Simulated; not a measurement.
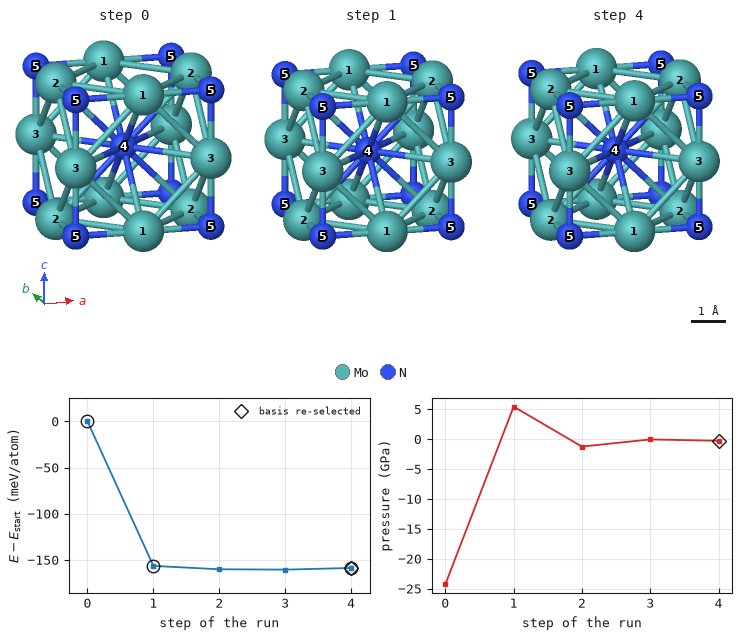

Frames of a relaxation of crystalline Mo₃N₂ (a generated structure, set up in Pm-3m) (coarse preliminary run), marked on the history of the run. A ball-and-stick model of the cell of the calculation, seen slightly off an axis.

Theory: DFT PBE, scalar-relativistic, plane waves, PAW. Settings: plane-wave cutoff 420 eV; k-point mesh 4 × 4 × 4; occupations gaussian; smearing width 0.1 eV; collinear spin; cell and atoms relaxed; force threshold 0.04 eV/Å; at most 70 steps.

> Describe the path.

Over 3 accepted moves (4 points after the start) the energy falls by 159 meV per atom. All forces vanish by symmetry, so only the cell relaxes. The pressure goes from −24.28 to −0.27 GPa. The SCF was repeated once at an unchanged geometry on a basis and grid sized afresh for the cell, which shifted the energy by 1.8 meV per atom at most. The atoms keep their places relative to the cell (all moves are under 0.005 Å). Cell: a = b = c 4.214 → 4.033 Å (−4.3 %). Volume −12.3 %. Near-neighbour distances that change, for instance: Mo1–Mo2 2.979 → 2.852 Å, Mo1–N4 2.979 → 2.852 Å, Mo1–N5 2.107 → 2.017 Å. The space group stays Pm-3m (No. 221). The program noted that the starting moments weren't kept. Cost: 19 s on 1 thread of Arm Neoverse V2, with other jobs on the host, peak memory 0.33 GiB. Energy changes below include the shifts from bases selected anew. From step 0 to 1: volume −14.2 %, energy −156 meV per atom. From step 1 to 4: volume +2.2 %, energy −2.3 meV per atom.

Limits of the set-up: the k-point mesh may be coarse for a cell with partly filled bands.
